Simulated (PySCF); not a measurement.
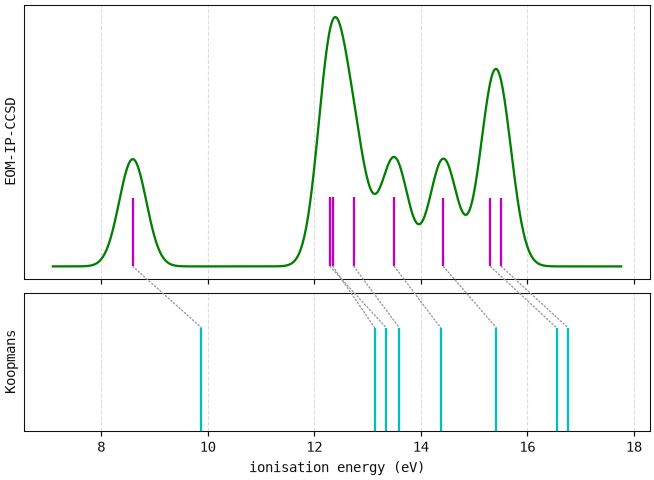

Valence photoelectron lines of C₃H₉N (methylaminoethane), SMILES CCNC: vertical EOM-IP-CCSD/aug-cc-pVDZ (frozen core, PySCF, at a PBE0-D3(BJ)/def2-SVP geometry (no frequency check); 8 lines, one for each of the 8 highest orbitals, so a line of a deeper orbital can be missing among them) above, Hartree-Fock orbital energies with the sign turned below, non-relativistic; dotted lines join each line to its leading orbital. Stick heights are one-hole weights (summed over degenerate lines), not cross-sections; Gaussian width 0.60 eV.

### What is the first vertical ionisation energy, and how far is Koopmans' value off?

8.59 eV from the HOMO; Koopmans gives 9.88 eV, 1.29 eV too high.

### List the lines.

```
  hole  EOM-IP-CCSD (eV)  Koopmans (eV)  one-hole weight
  HOMO              8.59           9.88             0.95
HOMO-2             12.30          13.35             0.96
HOMO-1             12.35          13.13             0.96
HOMO-3             12.74          13.60             0.96
HOMO-4             13.50          14.37             0.96
HOMO-5             14.42          15.42             0.95
HOMO-6             15.31          16.55             0.95
HOMO-7             15.51          16.76             0.95
```

Note: small basis, so the lines can lie some tenths of an eV too low; one conformer of a flexible molecule.

Timing: the PySCF run behind this (13 atoms in its input) took 7.9 min on one thread (processor not recorded).
